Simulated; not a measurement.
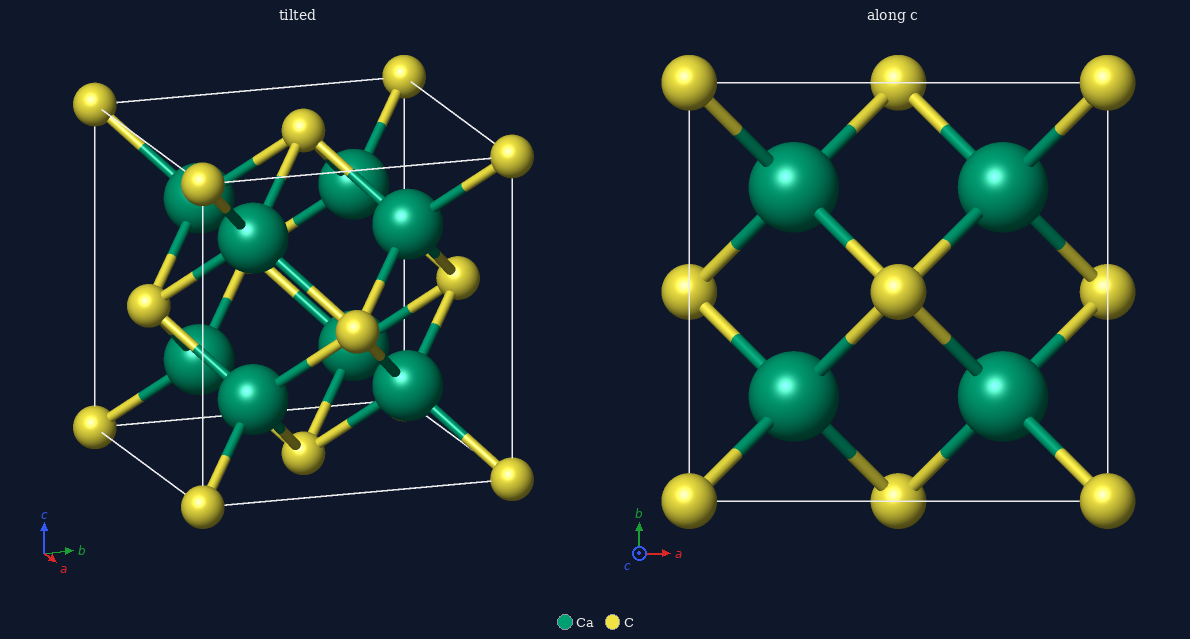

The figure gives a ball-and-stick picture of the atoms, viewed slightly off an axis and along the c axis. The wireframe shows the drawn cell (a repeat of the simulation cell).

Ca2C, a = 6.257 Å, b = 6.257 Å, c = 6.382 Å, α = 90.00°, β = 90.00°, γ = 90.00°. Strictly the space group is I4/mmm (No. 139, within 0.01 Å). It is a distorted form of a face-centred cubic structure, space group Fm-3m (No. 225) within 0.25 Å: antifluorite. Starting structure: a structure type filled with these elements by a generator (whether the compound takes this form wasn't checked). The cell was then strained or its atoms displaced on purpose. It was the input of a calculation with the program.

This one geometry was computed with an electronic-structure code (DFT, plane waves, PAW) at three levels of theory: HSE06, PBE and r2SCAN. It was relaxed with r2SCAN and then strained.

How does the band gap change with the level of theory?

PBE: a gap of 0.13 eV, direct; r2SCAN: a gap of 0.33 eV, direct; HSE06: a gap of 0.73 eV, direct.

Collect the results in a table.

| level | cutoff (eV) | k-mesh of the run's cell | gap (eV) | pressure (GPa) |
| --- | --- | --- | --- | --- |
| HSE06 | 420 | 6×6×6 | 0.73 | -0.7 |
| PBE | 420 | 8×8×8 | 0.13 | -0.4 |
| r2SCAN | 500 | 8×8×8 | 0.33 | -1.1 |

Gaps are taken on the k-mesh, the band path or extra points of each run.

Wall-clock times with 3 atoms in the input: PBE single point, 2.3 s; r2SCAN single point, 6.3 s; HSE06 single point, 68 s. They ran on 2 threads of Arm Neoverse V1. Launch command: `dft run input.yaml --threads 2 --pin off --max-ram 2211MiB --backend cpu --events-out ev --progress --plain --runs-dir out`. Each time covers all that its run computed. The hosts were shared with other jobs. The program was a development build.
